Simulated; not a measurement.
Computed against measured: atomisation enthalpy at 298 K

8 molecules with nitrogen; the atomisation enthalpy at 298 K in kJ/mol, computed less measured. Shapes, held fixed at every level: PBE0-D4/def2-TZVP. Flexible molecules stand in one conformer, not always the lowest. Thermal terms are harmonic and unscaled (PBE0-D4/def2-TZVP); the spin-orbit lowering of the free atoms is taken from their spectra. Programs: an electronic-structure code. Measured values: Active Thermochemical Tables, CRC Handbook of Chemistry and Physics.

Levels: A = HF/STO-3G; B = PBE0-D4/def2-TZVPP; C = r2SCAN0-D4/def2-TZVPP; D = MP2/def2-SVP.

| molecule | from tabulated heats | A | B | C | D |
| --- | --- | --- | --- | --- | --- |
| NH3 (ammonia) | 1172 | -368 | -16 | -39 | -116 |
| H3NO (SMILES NO) | 1419 | -621 | -15 | -67 | -133 |
| C2H3N (isocyanomethane) | 2397 | -610 | -1 | -78 | -98 |
| CH3NO (formamide) | 2286 | -903 | +7 | -68 | -105 |
| CH4N2O (urea) | 3029 | -1294 | +12 | -94 | -167 |
| C3H5N (SMILES [C-]#[N+]CC) | 3571 | -660 | +15 | -79 | -128 |
| C3H7N (cyclopropylamine) | 4072 | -611 | +40 | -48 | -167 |
| C4H11N (tert-butylamine) | 5859 | -575 | +22 | -67 | -249 |

Sum up the errors.


```json
{"level": "HF/STO-3G", "kind": "Hartree–Fock", "mean error": "-705.2", "mean absolute error": "705.2", "worst case": "CH4N2O"}
{"level": "PBE0-D4/def2-TZVPP", "kind": "global hybrid", "mean error": "+8.0", "mean absolute error": "16.0", "worst case": "C3H7N"}
{"level": "r2SCAN0-D4/def2-TZVPP", "kind": "global hybrid", "mean error": "-67.5", "mean absolute error": "67.5", "worst case": "CH4N2O"}
{"level": "MP2/def2-SVP", "kind": "perturbation theory", "mean error": "-145.4", "mean absolute error": "145.4", "worst case": "C4H11N"}
```

On this set PBE0-D4/def2-TZVPP has the smallest mean absolute error and HF/STO-3G the largest. HF/STO-3G is too low in 8 of 8; r2SCAN0-D4/def2-TZVPP is too low in 8 of 8; MP2/def2-SVP is too low in 8 of 8. Heats of the atoms come from ATcT where it has them. The levels differ in basis as well as in method. The tabulated values of C2H3N, CH4N2O are in doubt (older tables, estimates, or at odds with other calculations) and kept here. Over the 6 molecules whose values aren't doubted the mean absolute errors are A 623.0; B 19.2; C 61.3; D 149.7. Hartree–Fock lacks correlation and underbinds. Correlated wave functions converge slowly with the basis. The set is small.

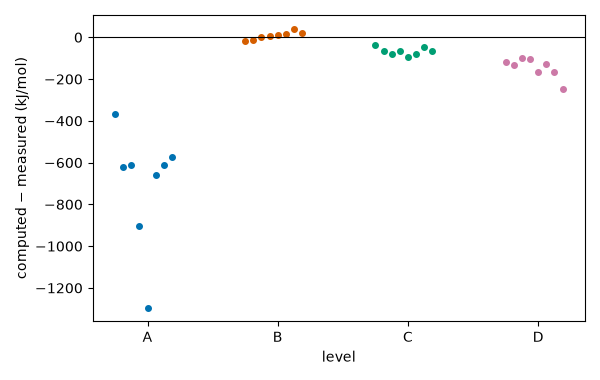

Errors of each level, one point a molecule.

Timing: 76 timed runs behind this took 0.02 s to 5.1 min of wall time each (median 0.27 s), on 1 to 4 threads of various AMD EPYC, Arm Neoverse and Intel Xeon processors (where recorded). For example: PBE0-D4/def2-TZVPP single point (8 runs), 0.3 to 6.5 s each on 2 to 4 threads; r2SCAN0-D4/def2-TZVPP single point (8 runs), 0.5 to 7.5 s each on 2 to 4 threads; PBE0-D4/def2-TZVP vibrational analysis (8 runs), 7 s to 5.1 min each on 2 to 4 threads. The times give a sense of scale, and aren't a controlled comparison. Some hosts were shared, so the times are rough. The program was a development build.
